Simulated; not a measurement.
Input

```
crystal:
  lattice:
    - [7.398, 0.0, 0.0]
    - [-3.699, 6.406856, 0.0]
    - [0.0, 0.0, 13.0]
  atoms:
    - { symbol: C, position: [0.0, 0.0, 0.0769231] }
    - { symbol: C, position: [0.2222222, 0.1111111, 0.0769231] }
    - { symbol: C, position: [0.0, 0.3333333, 0.0769231] }
    - { symbol: C, position: [0.2222222, 0.4444444, 0.0769231] }
    - { symbol: C, position: [0.0, 0.6666667, 0.0769231] }
    - { symbol: C, position: [0.2222222, 0.7777778, 0.0769231] }
    - { symbol: C, position: [0.3333333, 0.0, 0.0769231] }
    - { symbol: C, position: [0.5555556, 0.1111111, 0.0769231] }
    - { symbol: C, position: [0.3333333, 0.3333333, 0.0769231] }
    - { symbol: C, position: [0.5555556, 0.4444444, 0.0769231] }
    - { symbol: C, position: [0.3333333, 0.6666667, 0.0769231] }
    - { symbol: C, position: [0.5555556, 0.7777778, 0.0769231] }
    - { symbol: C, position: [0.6666667, 0.0, 0.0769231] }
    - { symbol: C, position: [0.8888889, 0.1111111, 0.0769231] }
    - { symbol: C, position: [0.6666667, 0.3333333, 0.0769231] }
    - { symbol: C, position: [0.8888889, 0.4444444, 0.0769231] }
    - { symbol: C, position: [0.6666667, 0.6666667, 0.0769231] }
    - { symbol: C, position: [0.8888889, 0.7777778, 0.0769231] }
    - { symbol: Ag, position: [0.707564, 0.6358716, 0.2469231], spin: 1.0 }
magnetization:
  spin_polarized: true
basis:
  ecutwfc: 420.0
kpoints:
  mp_grid: { grid: [2, 2, 1] }
hamiltonian:
  xc: pbe
scf:
  occupations: { method: gaussian, width: 0.02 }
  lower_state_search: "off"
relax:
  f_tol: 0.03
  max_steps: 60
  adjacent_minimum: "off"
output:
  write_density: true
  write_potential: true
  elf: true
  volumetric_format: npy
```

Launched as:

```sh
dft run input.yaml --threads 2 --pin off --max-ram 5120MiB --backend cpu --events-out ev --progress --plain --runs-dir out
```

The fields are those of the relaxed geometry.

Spin-polarised.

Computed with an electronic-structure code, DFT PBE, scalar-relativistic, plane waves, PAW.

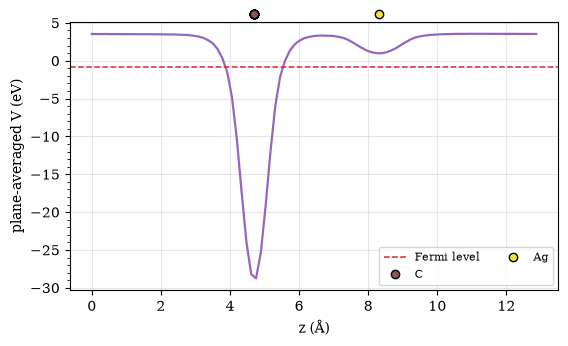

AgC18 (slab). Plane average of the electrostatic potential energy of an electron across the slab. Circles mark the heights of the atoms.

How far above the Fermi level of the calculation is the vacuum level?

4.3 eV. The slab has a gap, so where the Fermi level lies in it, or at its edge, is a convention, and this isn't a work function in the metallic sense.

How thick is the slab, and how wide the vacuum?

The outermost nuclei are 3.6 Å apart, in 2 atomic planes; the rest of the cell's height, 9.4 Å, is vacuum.

Timing: the PBE relaxation behind this (19 atoms in its input) took 3.1 min of wall time on 2 threads of Arm Neoverse V1, with a peak memory of 1 GiB. The host was shared, so the time is rough. The program was a development build.
